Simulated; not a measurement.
# 1T-CdI₂ 3 layers: electron bands

1T-CdI₂ 3 layers; a = 4.243 Å in the plane. The plot shows bands computed with PBE (a plane-wave cutoff of 420 eV and 12 × 12 × 1 k-points). Zero is the top of the valence band.

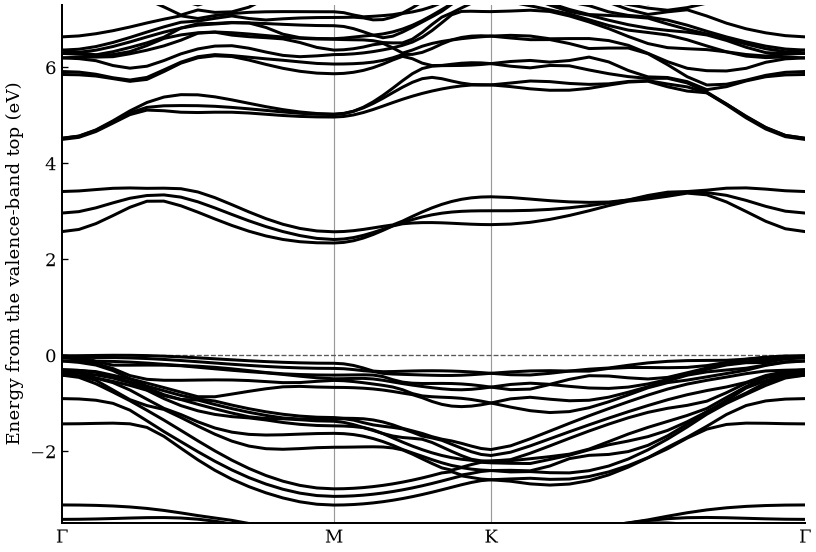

## Exercises

1. Where on the path does the valence band peak?
2. Where does the lowest empty state lie?
3. Is the gap on this path direct, and how large is it?

## Answers

1. Between Γ and M (about 19 % of the way from Γ).
2. At M.
3. Indirect, 2.34 eV; the smallest vertical gap is 2.51 eV.

PBE as a rule gives too small a gap, so the measured one is probably larger. Spin–orbit coupling is left out.

Measured cost: 59 s on 4 threads of AMD EPYC 7R13 (Zen 3), shared host (SCF, bands and DOS, PBE-D3(BJ), CdI2, 9 atoms, k-mesh 12×12×1, cutoff 420 eV).
